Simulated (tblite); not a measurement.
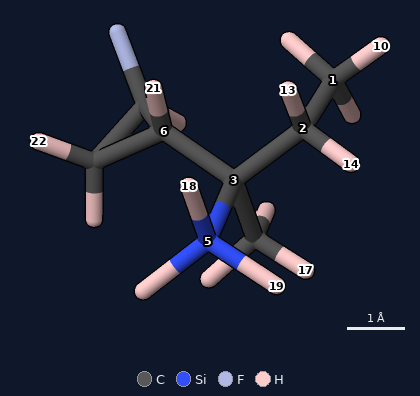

*The starting structure (stick view, seen at a tilt; atoms are numbered from 1 in the order of the input).*

**Run report: C₇H₁₅FSi, geometry relaxation**

System: C₇H₁₅FSi.
Method: GFN2-xTB geometry optimisation, gas phase (tblite 0.8.0).

### Input
```
{"job": {"kind": "relax", "xc": "GFN2-xTB", "basis": "xTB"}, "charge": 0, "multiplicity": 1}
C      2.293900     0.806300     0.104000
C      1.471300    -0.345900     0.665200
C      0.050300    -0.515300     0.077500
C      0.108700    -0.799900    -1.451100
Si    -0.795900    -2.167500     0.980000
C     -0.833800     0.690900     0.448800
C     -2.132600     1.016600    -0.251500
C     -0.943700     1.916500    -0.415700
F     -0.987900     3.132000     0.224400
H      3.265600     0.842100     0.588000
H      2.444800     0.697600    -0.972400
H      1.793800     1.766900     0.291500
H      1.405700    -0.210700     1.772600
H      2.055000    -1.273300     0.513000
H     -0.878500    -1.036900    -1.857600
H      0.498800     0.043800    -1.996300
H      0.763600    -1.660700    -1.645800
H     -0.853800    -1.913800     2.434700
H      0.074900    -3.327600     0.674000
H     -2.148800    -2.353600     0.408500
H     -0.797500     0.896100     1.525700
H     -2.954000     1.388700     0.358000
H     -2.444200     0.440100    -1.090600
H     -0.467600     1.987500    -1.377300
```

The first line tells a small driver script what to run in tblite; the rest is the geometry in Å.

Launched with:
```bash
OMP_NUM_THREADS=1 python <driver script> task.json out
```

### Log
```
step      E/eV     max force
  0    -791.04874    1.344
  1    -791.13367    0.988
  2    -791.19067    0.435
  3    -791.20962    0.466
  4    -791.22802    0.379
  5    -791.23547    0.164
  6    -791.24054    0.142
  7    -791.24458    0.178
  8    -791.24786    0.160
  9    -791.25021    0.101
 10    -791.25223    0.107
 11    -791.25400    0.097
 12    -791.25524    0.071
 13    -791.25596    0.058
 14    -791.25649    0.058
 15    -791.25706    0.078
 16    -791.25759    0.066
 17    -791.25795    0.032
 18    -791.25820    0.033
 19    -791.25842    0.040
 20    -791.25864    0.034
 21    -791.25881    0.025
 22    -791.25894    0.023
 23    -791.25907    0.033
 24    -791.25923    0.035
 25    -791.25944    0.037
 26    -791.25964    0.030
 27    -791.25983    0.033
 28    -791.26002    0.035
 29    -791.26022    0.031
 30    -791.26041    0.029
 31    -791.26059    0.028
 32    -791.26077    0.030
 33    -791.26097    0.032
 34    -791.26115    0.028
 35    -791.26127    0.022
 36    -791.26134    0.019
 37    -791.26140    0.018
 38    -791.26148    0.022
 39    -791.26157    0.024
 40    -791.26167    0.026
 41    -791.26178    0.020
 42    -791.26187    0.019
 43    -791.26194    0.017
 44    -791.26200    0.017
 45    -791.26206    0.017
 46    -791.26214    0.025
 47    -791.26224    0.030
 48    -791.26235    0.024
 49    -791.26244    0.018
 50    -791.26251    0.019
 51    -791.26257    0.021
 52    -791.26266    0.020
 53    -791.26278    0.028
 54    -791.26289    0.028
 55    -791.26300    0.025
 56    -791.26311    0.024
 57    -791.26325    0.029
 58    -791.26341    0.031
 59    -791.26356    0.029
 60    -791.26370    0.031
 61    -791.26387    0.026
 62    -791.26407    0.037
 63    -791.26423    0.030
 64    -791.26433    0.021
 65    -791.26440    0.023
 66    -791.26448    0.022
 67    -791.26456    0.025
 68    -791.26464    0.018
 69    -791.26469    0.015
 70    -791.26473    0.016
 71    -791.26478    0.018
 72    -791.26483    0.019
 73    -791.26487    0.012
 74    -791.26491    0.011
 75    -791.26494    0.016
 76    -791.26498    0.014
 77    -791.26500    0.011
 78    -791.26502    0.008
```

### Trajectory as extended XYZ (Å, eV, eV/Å), 4 of the 79 frames kept, from step=0 to step=78
```
24
Properties=species:S:1:pos:R:3:forces:R:3 step=0 energy=-791.04874
C     2.2939    0.8063    0.1040   -0.3200   0.4660  -0.1510
C     1.4713   -0.3459    0.6652    0.0360  -0.3080   0.5370
C     0.0503   -0.5153    0.0775   -0.6900  -1.0430   0.3260
C     0.1087   -0.7999   -1.4511   -0.0690  -0.2730   0.7010
Si   -0.7959   -2.1675    0.9800    0.5560   1.0480  -0.6320
C    -0.8338    0.6909    0.4488    0.5250  -0.3040  -0.2230
C    -2.1326    1.0166   -0.2515    0.1370   0.3640   0.7300
C    -0.9437    1.9165   -0.4157   -0.3570  -0.2460   0.4290
F    -0.9879    3.1320    0.2244    0.0930  -0.1460  -0.2310
H     3.2656    0.8421    0.5880    0.0420  -0.0410  -0.0100
H     2.4448    0.6976   -0.9724    0.0080   0.0200   0.1880
H     1.7938    1.7669    0.2915    0.1410  -0.2930  -0.1010
H     1.4057   -0.2107    1.7726   -0.1160  -0.0650  -0.6820
H     2.0550   -1.2733    0.5130   -0.3610   0.2320  -0.0360
H    -0.8785   -1.0369   -1.8576    0.1710   0.0360   0.1800
H     0.4988    0.0438   -1.9963    0.1330   0.2480  -0.1430
H     0.7636   -1.6607   -1.6458   -0.2100   0.2780   0.1430
H    -0.8538   -1.9138    2.4347    0.0030  -0.0670  -0.3000
H     0.0749   -3.3276    0.6740   -0.2270   0.2700   0.0870
H    -2.1488   -2.3536    0.4085    0.3130   0.0410   0.1470
H    -0.7975    0.8961    1.5257   -0.1100  -0.0400  -0.4230
H    -2.9540    1.3887    0.3580    0.2180  -0.1140  -0.1330
H    -2.4442    0.4401   -1.0906   -0.0910  -0.2530  -0.3430
H    -0.4676    1.9875   -1.3773    0.1760   0.1900  -0.0600
24
Properties=species:S:1:pos:R:3:forces:R:3 step=26 energy=-791.25964
C     2.2438    0.8059    0.1054   -0.0030   0.0000   0.0030
C     1.4556   -0.3710    0.6720   -0.0230  -0.0020  -0.0190
C     0.0415   -0.5517    0.0877   -0.0120  -0.0040  -0.0010
C     0.1155   -0.8030   -1.4190    0.0010  -0.0100   0.0060
Si   -0.7659   -2.0815    0.9332   -0.0020   0.0050  -0.0030
C    -0.8009    0.6634    0.4363    0.0080   0.0100   0.0060
C    -2.1134    0.9927   -0.2266    0.0000  -0.0270   0.0100
C    -0.9312    1.8862   -0.4136   -0.0090  -0.0060  -0.0230
F    -0.9405    3.1025    0.2152    0.0090  -0.0110   0.0000
H     3.2164    0.8637    0.5892    0.0010   0.0050   0.0140
H     2.4094    0.6898   -0.9623    0.0090   0.0070  -0.0040
H     1.7220    1.7424    0.2793   -0.0040   0.0150   0.0010
H     1.3690   -0.2407    1.7544    0.0200  -0.0070  -0.0120
H     2.0230   -1.2893    0.4986    0.0030   0.0130   0.0050
H    -0.8664   -1.0372   -1.8247    0.0120   0.0110  -0.0090
H     0.5119    0.0526   -1.9619   -0.0110  -0.0160   0.0180
H     0.7651   -1.6537   -1.6147    0.0080  -0.0010  -0.0090
H    -0.8318   -1.8505    2.3756   -0.0040   0.0010   0.0090
H     0.0649   -3.2532    0.6547   -0.0070  -0.0160  -0.0020
H    -2.1100   -2.2746    0.3921   -0.0100   0.0010  -0.0050
H    -0.7772    0.8809    1.4991    0.0000   0.0120   0.0180
H    -2.9218    1.3505    0.3919    0.0070   0.0020   0.0180
H    -2.4369    0.4125   -1.0758   -0.0050   0.0030  -0.0050
H    -0.4539    1.9829   -1.3785    0.0120   0.0150  -0.0150
24
Properties=species:S:1:pos:R:3:forces:R:3 step=52 energy=-791.26266
C     2.2349    0.8279    0.1270    0.0040  -0.0030  -0.0040
C     1.4671   -0.3785    0.6606   -0.0170  -0.0060  -0.0010
C     0.0510   -0.5585    0.0824   -0.0130   0.0040  -0.0140
C     0.1269   -0.8118   -1.4241    0.0010  -0.0010  -0.0030
Si   -0.7825   -2.0754    0.9264    0.0020   0.0120  -0.0020
C    -0.7819    0.6633    0.4308   -0.0040  -0.0030   0.0010
C    -2.1136    0.9822   -0.1981    0.0010  -0.0130   0.0090
C    -0.9371    1.8703   -0.4374    0.0150  -0.0030   0.0010
F    -0.9204    3.0966    0.1712   -0.0090   0.0060   0.0000
H     3.1908    0.9090    0.6396    0.0140  -0.0030   0.0060
H     2.4346    0.7299   -0.9364    0.0000  -0.0040  -0.0180
H     1.6838    1.7488    0.2937   -0.0090   0.0000   0.0160
H     1.3918   -0.2835    1.7470   -0.0070   0.0000   0.0090
H     2.0445   -1.2833    0.4545    0.0100   0.0030   0.0020
H    -0.8554   -1.0293   -1.8380    0.0040   0.0120   0.0050
H     0.5403    0.0380   -1.9628    0.0030  -0.0060   0.0110
H     0.7652   -1.6719   -1.6173   -0.0030   0.0020  -0.0040
H    -0.8493   -1.8438    2.3687    0.0040   0.0020   0.0110
H     0.0125   -3.2723    0.6505    0.0030   0.0000  -0.0060
H    -2.1314   -2.2274    0.3824   -0.0030  -0.0120  -0.0020
H    -0.7311    0.8989    1.4895    0.0110   0.0100  -0.0050
H    -2.8993    1.3502    0.4433   -0.0060   0.0040  -0.0020
H    -2.4650    0.3910   -1.0285   -0.0030  -0.0060   0.0030
H    -0.4881    1.9494   -1.4175    0.0030   0.0050  -0.0120
24
Properties=species:S:1:pos:R:3:forces:R:3 step=78 energy=-791.26502
C     2.2376    0.8321    0.1652    0.0000  -0.0010  -0.0020
C     1.4703   -0.3909    0.6608   -0.0020  -0.0010   0.0030
C     0.0550   -0.5536    0.0756   -0.0030   0.0060  -0.0020
C     0.1357   -0.8007   -1.4313    0.0010  -0.0010   0.0020
Si   -0.7872   -2.0676    0.9160    0.0010   0.0040  -0.0020
C    -0.7637    0.6789    0.4207   -0.0030   0.0010  -0.0010
C    -2.1218    0.9690   -0.1638   -0.0010   0.0030  -0.0010
C    -0.9605    1.8529   -0.4837   -0.0010  -0.0020  -0.0010
F    -0.9287    3.1012    0.0784   -0.0040  -0.0070   0.0000
H     3.1970    0.8930    0.6748    0.0010   0.0020  -0.0030
H     2.4301    0.7721   -0.9027    0.0020   0.0000  -0.0020
H     1.6875    1.7467    0.3682    0.0020  -0.0010   0.0030
H     1.3928   -0.3283    1.7496    0.0020   0.0050   0.0050
H     2.0497   -1.2882    0.4294    0.0000  -0.0010  -0.0020
H    -0.8529   -0.9509   -1.8592    0.0060   0.0010   0.0000
H     0.6095    0.0271   -1.9543   -0.0020  -0.0060   0.0020
H     0.7222   -1.6967   -1.6255   -0.0020   0.0020  -0.0030
H    -0.8433   -1.8410    2.3599   -0.0030   0.0020   0.0010
H     0.0062   -3.2634    0.6291    0.0010  -0.0020   0.0010
H    -2.1389   -2.2246    0.3805    0.0000   0.0000  -0.0050
H    -0.6683    0.9523    1.4670    0.0000  -0.0070  -0.0010
H    -2.8847    1.3576    0.4929    0.0060   0.0030   0.0010
H    -2.5028    0.3437   -0.9558   -0.0010   0.0010   0.0050
H    -0.5526    1.8990   -1.4840    0.0000  -0.0020   0.0030
```

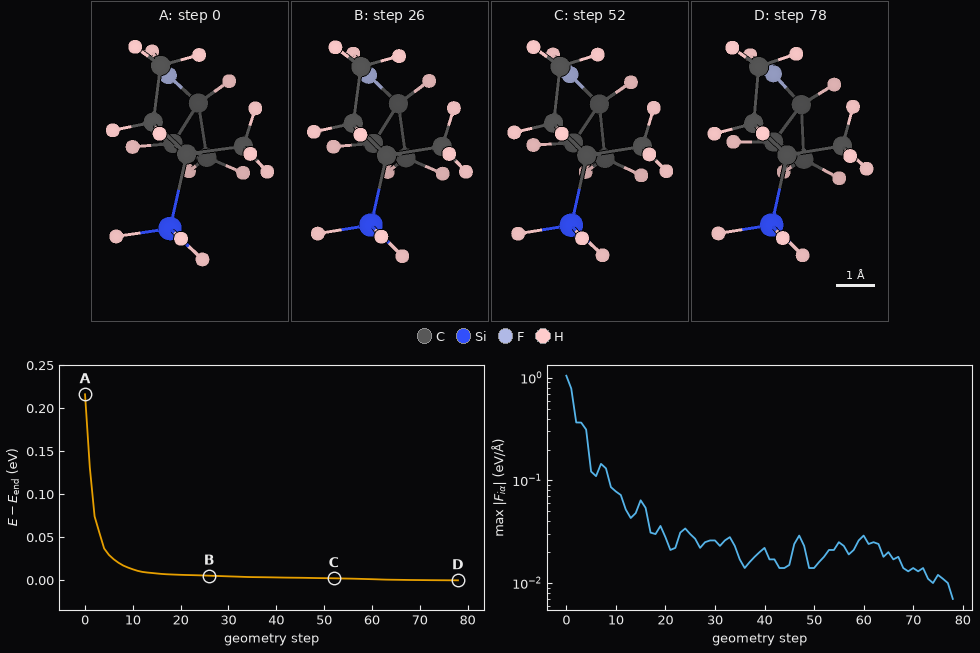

*Frames of the relaxation (ball-and-stick view, seen at an oblique angle) above the curves, on which the letters mark them (steps are counted from 0).*

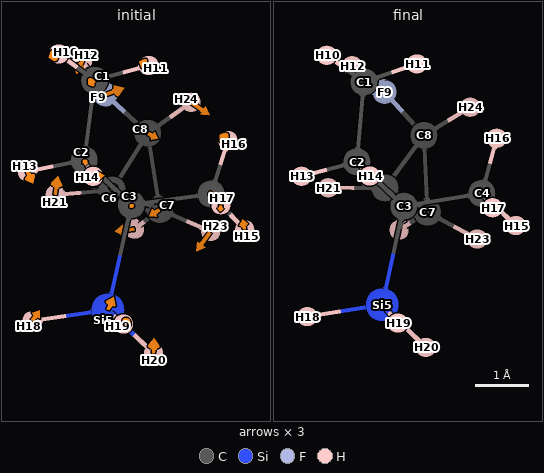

*Before (left) and after (right) the relaxation, at one scale (ball-and-stick view, seen at an oblique angle). The orange arrows give the displacements, magnified 3 times.*

The largest move after the best rigid fit is that of H23, 0.18 Å. Largest moves by element: H 0.18 Å, F 0.16 Å, Si 0.12 Å, C 0.10 Å. Distances before and after: C3–Si5 2.064 → 1.926 Å, C3–C4 1.556 → 1.529 Å, C2–H13 1.118 → 1.093 Å, C3–C6 1.541 → 1.519 Å. Among the angles that change: F9–C8–H24 111.9° → 109.4°, C7–C6–H21 116.3° → 113.9°, C3–C6–C8 122.8° → 124.8°. After 78 geometry steps the energy has fallen by 0.216 eV. The largest force component goes from 1 to 0.007 eV/Å. (Atoms are counted from 1 in the order of the input.)

### Results in brief

```json
{"quantity": "outcome", "value": "converged"}
{"quantity": "total energy", "value": "−791.2650 eV"}
{"quantity": "hardware", "value": "1 CPU thread, shared host"}
{"quantity": "wall time", "value": "1.2 s"}
{"quantity": "peak memory", "value": "0.18 GiB"}
```

Hardware used: one thread of Arm Neoverse N1. The machine was shared with other jobs.
